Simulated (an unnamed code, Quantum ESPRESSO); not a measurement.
# Band edges of 1T-CaCl2, 1 layer under strain, part 2 of 2

Aim: band edges, gap and stiffness of 1T-CaCl2, 1 layer under biaxial strain.

Quantum ESPRESSO 7.5; plane-wave DFT, PBE, GBRV ultrasoft pseudopotentials; geometry by the unnamed code with PAW datasets.

So far: The structure; Relaxation with the unnamed code.

## (3) The script

Under ESM bc1 levels count from the vacuum, or from the mean of the two vacuum levels where the sheet has a dipole, so band edges at unlike strains can be compared.

Level of this step: plane-wave DFT, PBE, GBRV ultrasoft pseudopotentials (Quantum ESPRESSO 7.5).

The input, run.py:

```python
import json
import numpy as np
from ase import Atoms
from ase.calculators.espresso import Espresso, EspressoProfile

profile = EspressoProfile(command='mpirun -n 2 pw.x -nk 2', pseudo_dir='../pseudo')
pseudopotentials = {'Ca': 'ca_pbe_v1.uspp.F.UPF', 'Cl': 'cl_pbe_v1.4.uspp.F.UPF'}
system = {'ecutwfc': 40, 'ecutrho': 200, 'occupations': 'smearing', 'smearing': 'fd', 'degauss': 0.002}


def calculator(name, kpts, **extra):
    data = dict(control=dict(tprnfor=True, verbosity='high', disk_io='none'),
                system=system | extra,
                electrons=dict(conv_thr=1e-09, mixing_beta=0.4, mixing_mode='plain',
                               electron_maxstep=100))
    return Espresso(profile=profile, directory=name, pseudopotentials=pseudopotentials, kpts=kpts, input_data=data)


def centre(atoms):
    z = atoms.positions[:, 2]
    atoms.positions[:, 2] -= (z.max() + z.min()) / 2  # ESM wants the slab about z = 0
    return atoms

sheet = Atoms(
    ['Cl', 'Ca', 'Cl'],
    scaled_positions=[
        [0.6666666667, 0.3333333333, 0.4231595501],
        [0.0000000000, 0.0000000000, 0.4999999969],
        [0.3333333333, 0.6666666667, 0.5768404530]],
    cell=[
        [4.127219323136, 0.000000000000, 0.000000000000],
        [-2.063609661568, 3.574276780826, 0.000000000000],
        [0.000000000000, 0.000000000000, 18.247314161500]],
    pbc=True)

rows = []
for strain in [-0.03, -0.015, 0.0, 0.015, 0.03]:
    atoms = sheet.copy()
    atoms.set_cell(sheet.cell.array * [[1 + strain], [1 + strain], [1]], scale_atoms=True)
    atoms = centre(atoms)
    atoms.calc = calculator(f's{strain:+.3f}', (12, 12, 1), assume_isolated='esm', esm_bc='bc1', nbnd=16)
    energy = atoms.get_potential_energy()
    levels = np.array([atoms.calc.get_eigenvalues(kpt=i) for i in range(len(atoms.calc.get_ibz_k_points()))])
    top, bottom = levels[:, 11].max(), levels[:, 12].min()
    direct = (levels[:, 12] - levels[:, 11]).min()
    rows.append([strain, energy, top, bottom, direct])
    print(f'strain {strain:+.3f}: E = {energy:.5f} eV, valence top {top:.3f}, conduction bottom {bottom:.3f}, '
          f'gap {bottom - top:.3f}, least direct gap {direct:.3f} eV')

x, energy, top, bottom, direct = np.array(rows).T
area = np.linalg.norm(np.cross(*sheet.cell[:2]))
stiffness = np.polyfit(x, energy, 2)[0] / area * 16.0218  # C11 + C12, heights clamped
print(f'valence and conduction edges move by {np.polyfit(x, top, 1)[0]:.2f} and {np.polyfit(x, bottom, 1)[0]:.2f} eV per unit biaxial strain')
print(f'C11 + C12 with clamped heights: {stiffness:.1f} N/m')
json.dump(dict(rows=rows, stiffness=stiffness), open('result.json', 'w'))
```

The run is started by

```bash
OMP_NUM_THREADS=1 python run.py
```

What it wrote:

```text
strain -0.030: E = -1932.47042 eV, valence top -8.218, conduction bottom -2.385, gap 5.833, least direct gap 6.111 eV
strain -0.015: E = -1932.50480 eV, valence top -8.193, conduction bottom -2.371, gap 5.822, least direct gap 6.076 eV
strain +0.000: E = -1932.51585 eV, valence top -8.166, conduction bottom -2.364, gap 5.802, least direct gap 6.033 eV
strain +0.015: E = -1932.50596 eV, valence top -8.136, conduction bottom -2.364, gap 5.773, least direct gap 5.984 eV
strain +0.030: E = -1932.47732 eV, valence top -8.105, conduction bottom -2.369, gap 5.735, least direct gap 5.886 eV
valence and conduction edges move by 1.90 and 0.26 eV per unit biaxial strain
C11 + C12 with clamped heights: 50.7 N/m
```

The input that ASE wrote for the first run, and its log:

```
&CONTROL
   verbosity        = 'high'
   tprnfor          = .true.
   disk_io          = 'none'
   pseudo_dir       = '../pseudo'
/
&SYSTEM
   nbnd             = 16
   ecutwfc          = 40
   ecutrho          = 200
   occupations      = 'smearing'
   degauss          = 0.002
   smearing         = 'fd'
   assume_isolated  = 'esm'
   esm_bc           = 'bc1'
   ntyp             = 2
   nat              = 3
   ibrav            = 0
/
&ELECTRONS
   electron_maxstep = 100
   conv_thr         = 1e-09
   mixing_mode      = 'plain'
   mixing_beta      = 0.4
/
&IONS
/
&CELL
/
&FCP
/
&RISM
/
ATOMIC_SPECIES
Cl 35.45 cl_pbe_v1.4.uspp.F.UPF
Ca 40.078 ca_pbe_v1.uspp.F.UPF

K_POINTS automatic
12 12 1  0 0 0

CELL_PARAMETERS angstrom
4.00340274344192 0.00000000000000 0.00000000000000
-2.00170137172096 3.46704847740122 0.00000000000000
0.00000000000000 0.00000000000000 18.24731416150000

ATOMIC_POSITIONS angstrom
Cl 2.0017013719 1.1556828257 -1.4021318579  
Ca 0.0000000000 0.0000000000 -0.0000000849  
Cl -0.0000000002 2.3113656517 1.4021318579
```

```text
Program PWSCF v.7.5 starts
[citation notice left out]

     Parallel version (MPI & OpenMP), running on       2 processor cores
     Number of MPI processes:                 2
     Threads/MPI process:                     1

     MPI processes distributed on     1 nodes
[... 1 line left out ...]

Warning: card &CELL ignored
Warning: card &FCP ignored
Warning: card &RISM ignored

     Current dimensions of program PWSCF are:
     Max number of different atomic species (ntypx) = 10
     Max number of k-points (npk) =  40000
     Max angular momentum in pseudopotentials (lmaxx) =  4
     Message from routine setup:
     using ibrav=0 with symmetry is DISCOURAGED, use correct ibrav instead

     K-points division:     npool     =       2
     Subspace diagonalization in iterative solution of the eigenvalue problem:
     a serial algorithm will be used

     G-vector sticks info
     --------------------
     sticks:   dense  smooth     PW     G-vecs:    dense   smooth      PW
     Sum         793     637    187                81479    58459    9441

     Using Slab Decomposition

     bravais-lattice index     =            0
     lattice parameter (alat)  =       7.5653  a.u.
     unit-cell volume          =    1709.1680 (a.u.)^3
     number of atoms/cell      =            3
     number of atomic types    =            2
     number of electrons       =        24.00
     number of Kohn-Sham states=           16
     kinetic-energy cutoff     =      40.0000  Ry
     charge density cutoff     =     200.0000  Ry
     scf convergence threshold =      1.0E-09
     mixing beta               =       0.4000
     number of iterations used =            8  plain     mixing
     Exchange-correlation= SLA  PW   PBE  PBE
                           (   1   4   3   4   0   0   0)

     Effective Screening Medium Method
     =================================
     Boundary Conditions: Vacuum-Slab-Vacuum
     total charge in unit cell        =   0.0000
     grid points for fit at edges     =        4

[... 10 lines left out ...]
     PseudoPot. # 1 for Cl read from file:
     ../pseudo/cl_pbe_v1.4.uspp.F.UPF
     Pseudo is Ultrasoft + core correction, Zval =  7.0
     Generated by new atomic code, or converted to UPF format
     Using radial grid of  909 points,  6 beta functions with:
                l(1) =   0
                l(2) =   0
                l(3) =   1
                l(4) =   1
                l(5) =   2
                l(6) =   2
     Q(r) pseudized with  8 coefficients,  rinner =    1.300   1.300   1.300
                                                       1.300   1.300

     PseudoPot. # 2 for Ca read from file:
     ../pseudo/ca_pbe_v1.uspp.F.UPF
     Pseudo is Ultrasoft + core correction, Zval = 10.0
     Generated by new atomic code, or converted to UPF format
     Using radial grid of  845 points,  6 beta functions with:
                l(1) =   0
[... 578 lines left out ...]

     End of self-consistent calculation

          k = 0.0000 0.0000 0.0000 (  7347 PWs)   bands (ev):

   -45.9856 -27.0931 -26.9767 -26.9767 -20.9790 -20.4756  -9.8467  -9.1329
    -9.1329  -8.3637  -8.2853  -8.2853  -1.8462  -1.6100  -1.6100  -0.9968

     occupation numbers
     1.0000   1.0000   1.0000   1.0000   1.0000   1.0000   1.0000   1.0000
     1.0000   1.0000   1.0000   1.0000   0.0000   0.0000   0.0000   0.0000

[... 108 lines left out ...]

     the Fermi energy is    -5.1841 ev

!    total energy              =    -142.03396841 Ry
     estimated scf accuracy    <          6.7E-10 Ry
     smearing contrib. (-TS)   =       0.00000000 Ry
     internal energy E=F+TS    =    -142.03396841 Ry

     The total energy is F=E-TS. E is the sum of the following terms:
     one-electron contribution =     336.93971936 Ry
     hartree contribution      =    -170.05914494 Ry
     xc contribution           =     -30.94510301 Ry
     ewald contribution        =    -277.96943982 Ry

     convergence has been achieved in  24 iterations

     negative rho (up, down):  2.801E-02 0.000E+00

     Forces acting on atoms (cartesian axes, Ry/au):

     atom    1 type  1   force =    -0.00000000   -0.00000000   -0.01161712
     atom    2 type  2   force =    -0.00000000    0.00000000    0.00000000
     atom    3 type  1   force =    -0.00000000   -0.00000000    0.01161712
     The non-local contrib.  to forces
     atom    1 type  1   force =     0.00000000    0.00000000    0.09112584
     atom    2 type  2   force =     0.00000000    0.00000000    0.00000000
     atom    3 type  1   force =    -0.00000000   -0.00000000   -0.09112584
     The ionic contribution  to forces
     atom    1 type  1   force =    -0.00000000    0.00000000  -26.65547653
     atom    2 type  2   force =    -0.00000000   -0.00000000   -0.00000085
     atom    3 type  1   force =     0.00000000   -0.00000000   26.65547739
     The local contribution  to forces
     atom    1 type  1   force =    -0.00000000    0.00000000   26.55353794
     atom    2 type  2   force =    -0.00000000    0.00000000    0.00000936
     atom    3 type  1   force =     0.00000000   -0.00000000  -26.55353806
     The core correction contribution to forces
     atom    1 type  1   force =     0.00000000   -0.00000000   -0.00082496
     atom    2 type  2   force =     0.00000000   -0.00000000   -0.00000007
     atom    3 type  1   force =    -0.00000000    0.00000000    0.00082496
     The Hubbard contrib.    to forces
     atom    1 type  1   force =     0.00000000    0.00000000    0.00000000
     atom    2 type  2   force =     0.00000000    0.00000000    0.00000000
     atom    3 type  1   force =     0.00000000    0.00000000    0.00000000
     The SCF correction term to forces
     atom    1 type  1   force =    -0.00000000    0.00000000    0.00002096
     atom    2 type  2   force =     0.00000000    0.00000000   -0.00000000
     atom    3 type  1   force =     0.00000000   -0.00000000   -0.00002096

     Total force =     0.016429     Total SCF correction =     0.000030
     Message from routine punch:
     Nothing written, as per user request (disk_io='none')

[... 1 line left out ...]

[... 1 line left out ...]

[... 1 line left out ...]

[... 3 lines left out ...]

[... 1 line left out ...]

[... 2 lines left out ...]

[... 1 line left out ...]

[... 1 line left out ...]

=------------------------------------------------------------------------------=
   JOB DONE.
=------------------------------------------------------------------------------=
```

Numbers from this step:

- biaxial stiffness: 50.68 N/m

Table of band edge from the vacuum level by biaxial strain:

| biaxial strain (%) | valence top (eV) | conduction bottom (eV) |
| --- | --- | --- |
| -3.00 | -8.22 | -2.39 |
| -1.50 | -8.19 | -2.37 |
| 0.00 | -8.17 | -2.36 |
| 1.50 | -8.14 | -2.36 |
| 3.00 | -8.10 | -2.37 |

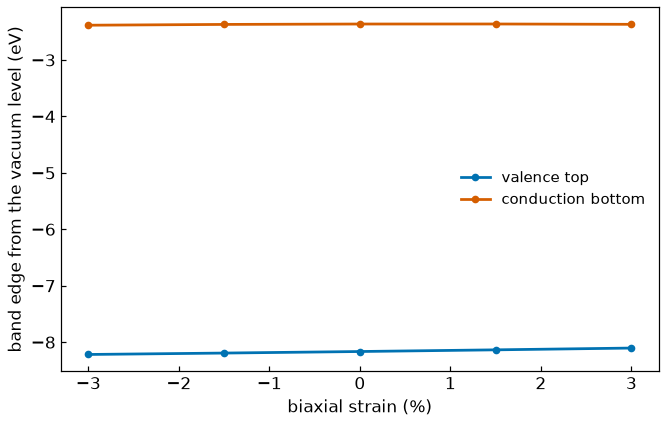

Band edge from the vacuum level against biaxial strain.

The gap by biaxial strain:

| biaxial strain (%) | on the mesh (eV) | least direct (eV) |
| --- | --- | --- |
| -3.00 | 5.83 | 6.11 |
| -1.50 | 5.82 | 6.08 |
| 0.00 | 5.80 | 6.03 |
| 1.50 | 5.77 | 5.98 |
| 3.00 | 5.74 | 5.89 |

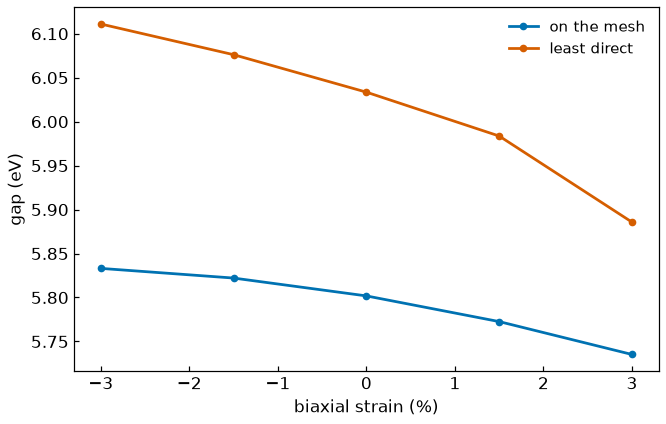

Gap, plotted against biaxial strain.

The energy over the lowest by biaxial strain:

| biaxial strain (%) | energy over the lowest (meV) |
| --- | --- |
| -3.00 | 45.4 |
| -1.50 | 11.0 |
| 0.00 | 0 |
| 1.50 | 9.89 |
| 3.00 | 38.5 |

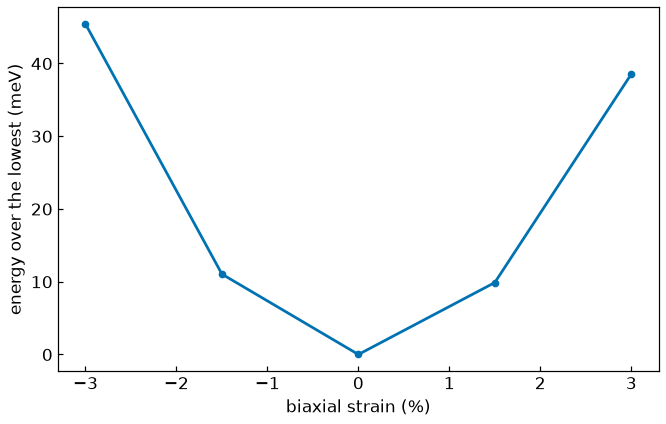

Energy over the lowest against biaxial strain.

## (4) Running the series: PBEsol, GBRV ultrasoft

Level of this step: plane-wave DFT, PBEsol, GBRV ultrasoft pseudopotentials (Quantum ESPRESSO 7.5).

run.py is the input of step 3 with these lines changed:

```diff
@@ -6,3 +6,3 @@
 profile = EspressoProfile(command='mpirun -n 2 pw.x -nk 2', pseudo_dir='../pseudo')
-pseudopotentials = {'Ca': 'ca_pbe_v1.uspp.F.UPF', 'Cl': 'cl_pbe_v1.4.uspp.F.UPF'}
+pseudopotentials = {'Ca': 'ca_pbesol_v1.uspp.F.UPF', 'Cl': 'cl_pbesol_v1.4.uspp.F.UPF'}
 system = {'ecutwfc': 40, 'ecutrho': 200, 'occupations': 'smearing', 'smearing': 'fd', 'degauss': 0.002}
```

The run is started by

```bash
OMP_NUM_THREADS=1 python run.py
```

What it wrote:

```text
strain -0.030: E = -1928.98865 eV, valence top -8.213, conduction bottom -2.479, gap 5.734, least direct gap 6.018 eV
strain -0.015: E = -1928.99377 eV, valence top -8.188, conduction bottom -2.458, gap 5.729, least direct gap 5.989 eV
strain +0.000: E = -1928.97733 eV, valence top -8.160, conduction bottom -2.444, gap 5.716, least direct gap 5.953 eV
strain +0.015: E = -1928.94164 eV, valence top -8.130, conduction bottom -2.436, gap 5.694, least direct gap 5.909 eV
strain +0.030: E = -1928.88879 eV, valence top -8.098, conduction bottom -2.435, gap 5.664, least direct gap 5.812 eV
valence and conduction edges move by 1.91 and 0.74 eV per unit biaxial strain
C11 + C12 with clamped heights: 46.6 N/m
```

This step gave:

| Property | Result |
| --- | --- |
| biaxial stiffness | 46.61 N/m |

The band edge from the vacuum level by biaxial strain:

| biaxial strain (%) | valence top (eV) | conduction bottom (eV) |
| --- | --- | --- |
| -3.00 | -8.21 | -2.48 |
| -1.50 | -8.19 | -2.46 |
| 0.00 | -8.16 | -2.44 |
| 1.50 | -8.13 | -2.44 |
| 3.00 | -8.10 | -2.43 |

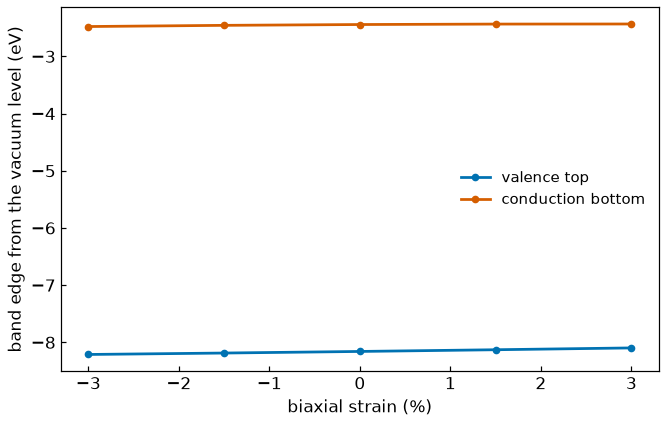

Band edge from the vacuum level against biaxial strain.

The gap by biaxial strain:

| biaxial strain (%) | on the mesh (eV) | least direct (eV) |
| --- | --- | --- |
| -3.00 | 5.73 | 6.02 |
| -1.50 | 5.73 | 5.99 |
| 0.00 | 5.72 | 5.95 |
| 1.50 | 5.69 | 5.91 |
| 3.00 | 5.66 | 5.81 |

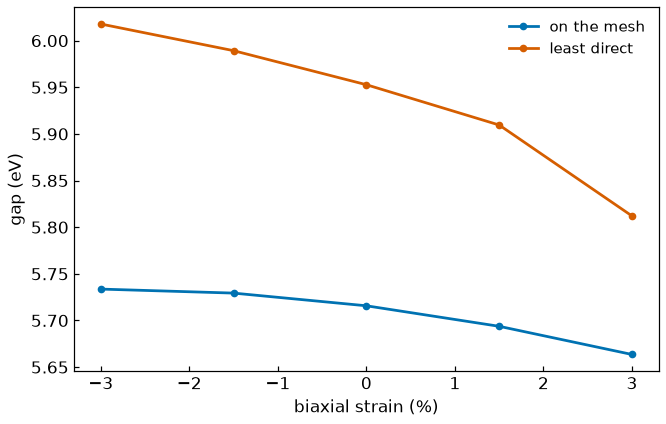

Gap against biaxial strain.

Table of energy over the lowest by biaxial strain:

| biaxial strain (%) | energy over the lowest (meV) |
| --- | --- |
| -3.00 | 5.11 |
| -1.50 | 0 |
| 0.00 | 16.4 |
| 1.50 | 52.1 |
| 3.00 | 105 |

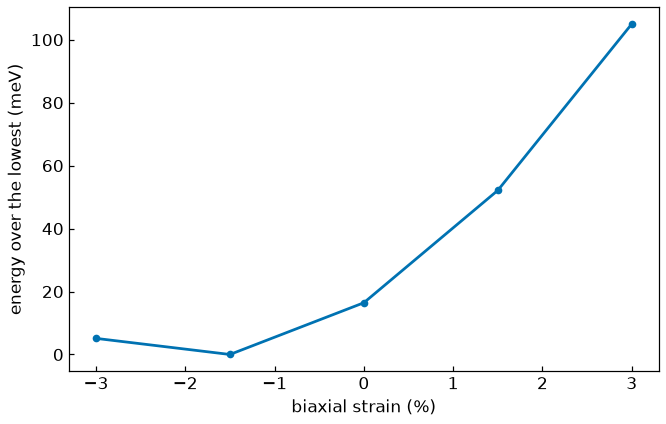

Energy over the lowest against biaxial strain.

## (5) The script, with ecutrho = 20

One more run, with a changed input.

Level of this step: plane-wave DFT, PBE, GBRV ultrasoft pseudopotentials (Quantum ESPRESSO 7.5).

run.py is the input of step 3 with these lines changed:

```diff
@@ -7,3 +7,3 @@
 pseudopotentials = {'Ca': 'ca_pbe_v1.uspp.F.UPF', 'Cl': 'cl_pbe_v1.4.uspp.F.UPF'}
-system = {'ecutwfc': 40, 'ecutrho': 200, 'occupations': 'smearing', 'smearing': 'fd', 'degauss': 0.002}
+system = {'ecutwfc': 40, 'ecutrho': 20, 'occupations': 'smearing', 'smearing': 'fd', 'degauss': 0.002}
 
@@ -14,3 +14,3 @@
                 electrons=dict(conv_thr=1e-09, mixing_beta=0.4, mixing_mode='plain',
-                               electron_maxstep=100))
+                               electron_maxstep=60))
     return Espresso(profile=profile, directory=name, pseudopotentials=pseudopotentials, kpts=kpts, input_data=data)
@@ -36,3 +36,3 @@
 rows = []
-for strain in [-0.03, -0.015, 0.0, 0.015, 0.03]:
+for strain in [-0.03, -0.015, 0.0]:
     atoms = sheet.copy()
```

The run is started by

```bash
OMP_NUM_THREADS=1 python run.py
```

What it wrote:

```text
subprocess.CalledProcessError: the calculator's command failed
```

The input that ASE wrote for the run that failed, and its log:

```
&CONTROL
   verbosity        = 'high'
   tprnfor          = .true.
   disk_io          = 'none'
   pseudo_dir       = '../pseudo'
/
&SYSTEM
   nbnd             = 16
   ecutwfc          = 40
   ecutrho          = 20
   occupations      = 'smearing'
   degauss          = 0.002
   smearing         = 'fd'
   assume_isolated  = 'esm'
   esm_bc           = 'bc1'
   ntyp             = 2
   nat              = 3
   ibrav            = 0
/
&ELECTRONS
   electron_maxstep = 60
   conv_thr         = 1e-09
   mixing_mode      = 'plain'
   mixing_beta      = 0.4
/
&IONS
/
&CELL
/
&FCP
/
&RISM
/
ATOMIC_SPECIES
Cl 35.45 cl_pbe_v1.4.uspp.F.UPF
Ca 40.078 ca_pbe_v1.uspp.F.UPF

K_POINTS automatic
12 12 1  0 0 0

CELL_PARAMETERS angstrom
4.00340274344192 0.00000000000000 0.00000000000000
-2.00170137172096 3.46704847740122 0.00000000000000
0.00000000000000 0.00000000000000 18.24731416150000

ATOMIC_POSITIONS angstrom
Cl 2.0017013719 1.1556828257 -1.4021318579  
Ca 0.0000000000 0.0000000000 -0.0000000849  
Cl -0.0000000002 2.3113656517 1.4021318579
```

```text
Program PWSCF v.7.5 starts
[citation notice left out]

     Parallel version (MPI & OpenMP), running on       2 processor cores
     Number of MPI processes:                 2
     Threads/MPI process:                     1

     MPI processes distributed on     1 nodes
[... 1 line left out ...]

Warning: card &CELL ignored
Warning: card &FCP ignored
Warning: card &RISM ignored

     Current dimensions of program PWSCF are:
     Max number of different atomic species (ntypx) = 10
     Max number of k-points (npk) =  40000
     Max angular momentum in pseudopotentials (lmaxx) =  4

 %%%%%%%%%%%%%%%%%%%%%%%%%%%%%%%%%%%%%%%%%%%%%%%%%%%%%%%%%%%%%%%%%%%%%%%%%%%%%%
     Error in routine set_cutoff (1):
     ecutrho <= ecutwfc?!?
 %%%%%%%%%%%%%%%%%%%%%%%%%%%%%%%%%%%%%%%%%%%%%%%%%%%%%%%%%%%%%%%%%%%%%%%%%%%%%%

     stopping ...
```

The input was rejected at the start.

The fault put into the input: a density cutoff under four times the waves' (ecutrho = 20).

ecutrho can't lie under ecutwfc; four times for norm-conserving files and more for ultrasoft ones is the rule.

## (6) By hand

Under equal strain ε in the plane, E = A (C11 + C12) ε². From the points at ±1.5 %: d²E/dε² = (11.05 + 9.89 − 2 × 0.00) meV / 0.015² = 93 eV, and 93/(2 × 14.752 Å²) × 16.02 = 51 N/m.

## (7) Results

* C11 + C12, heights clamped, PBE, GBRV ultrasoft: 51 N/m
* gap on the mesh at zero strain, PBE, GBRV ultrasoft: 5.80 eV
* valence top below the vacuum at zero strain, PBE, GBRV ultrasoft: 8.17 eV
* shift of the valence top per unit biaxial strain, PBE, GBRV ultrasoft: 1.9 eV
* shift of the conduction bottom per unit biaxial strain, PBE, GBRV ultrasoft: 0.3 eV
* C11 + C12, heights clamped, PBEsol, GBRV ultrasoft: 47 N/m
* gap on the mesh at zero strain, PBEsol, GBRV ultrasoft: 5.72 eV
* valence top below the vacuum at zero strain, PBEsol, GBRV ultrasoft: 8.16 eV
* shift of the valence top per unit biaxial strain, PBEsol, GBRV ultrasoft: 1.9 eV
* shift of the conduction bottom per unit biaxial strain, PBEsol, GBRV ultrasoft: 0.7 eV

**Reading.** The sheet's biaxial stiffness comes to 51 N/m and its gap at zero strain to 5.80 eV (PBE, GBRV ultrasoft). From −3 % to +3 % the gap on the mesh goes from 5.83 to 5.74 eV; it is indirect at every strain. Heights are clamped under strain, which makes a sheet with several atomic planes too stiff. Zero strain is the PBE cell; under PBEsol the energy is lowest near -2.0 %, so its stiffness is taken away from its own minimum. Semilocal gaps are too small.

[Logs are printed without paths, hosts, clocks, repeated set-up lines and the standing remarks that a program may print on its own settings, such as how far it seeks lower states.]

[Hosts, paths, dates, database ids (printed as entryN), source tags and the programs' standing remarks are cut or masked in the printed files.]

[Maps of the electrostatic potential energy from the unnamed code leave out the sawtooth potential of an applied field or a dipole correction, so their vacuum need not be flat; planar profiles and work functions include it.]
